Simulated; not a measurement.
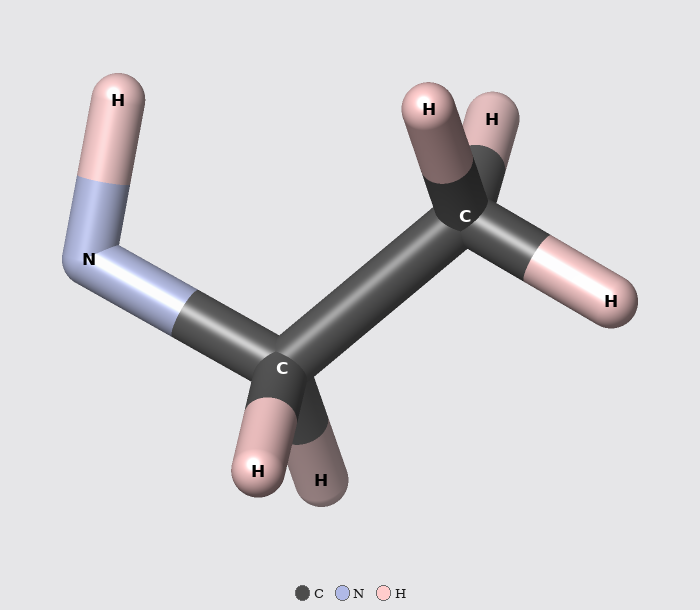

The species is neutral and a spin doublet. Geometry: moved along internal coordinates away from the minimum. Properties computed with UKS PBE0-D4/def2-TZVPP.

Predict the main results.

The species is C₂H₆N (`CC[NH]`).
- ⟨S²⟩ of the determinant: 0.755
- dispersion correction: −8.5 kJ/mol

Run time: the run behind this (9 atoms in its input) took 1.6 s on 4 threads (processor not recorded). The program was a development build.
